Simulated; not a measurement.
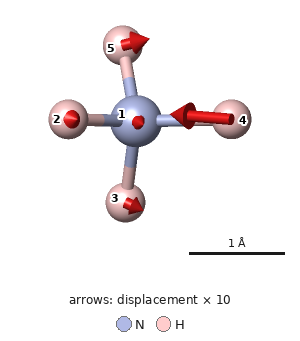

A relaxation of NH4 (charge +1). The starting structure is drawn; red arrows show the displacements, 10 times their true length. The two geometries are superimposed by the best rigid fit.

Style: ball-and-stick. Shown at a tilt.

The calculation used an electronic-structure code, RKS PBE0-D4/def2-TZVP. (force threshold 0.005 eV/Å; at most 200 steps)

Atoms of which element are displaced furthest, and by how much?

Answer. Hydrogen: up to 0.076 Å, against 0.012 Å for nitrogen.

What did the optimiser do to the structure, and how much energy did it gain?

Answer. Over 3 geometry steps the energy falls by 13.2 kJ/mol. Largest force component: 2.7 eV/Å at the start, under 0.0001 eV/Å at the end. The largest move after the best rigid fit is that of H4, 0.076 Å. Largest moves by element: H 0.076 Å, N 0.012 Å. Among the contacts that change: N1–H4 1.109 → 1.024 Å, N1–H2 1.019 → 1.024 Å. Among the angles between lasting bonds that change: H4–N1–H5 111.6° → 109.5°.

Time and hardware: the PBE0-D4/def2-TZVP relaxation behind this (5 atoms in its input) took 1 s of wall time on 4 threads of Arm Neoverse V1. Launch command: `dft run in.yaml --threads 4 --pin off --events-out ev --progress --plain --max-ram 9574MiB`. The host was shared with other jobs. The program was a development build.
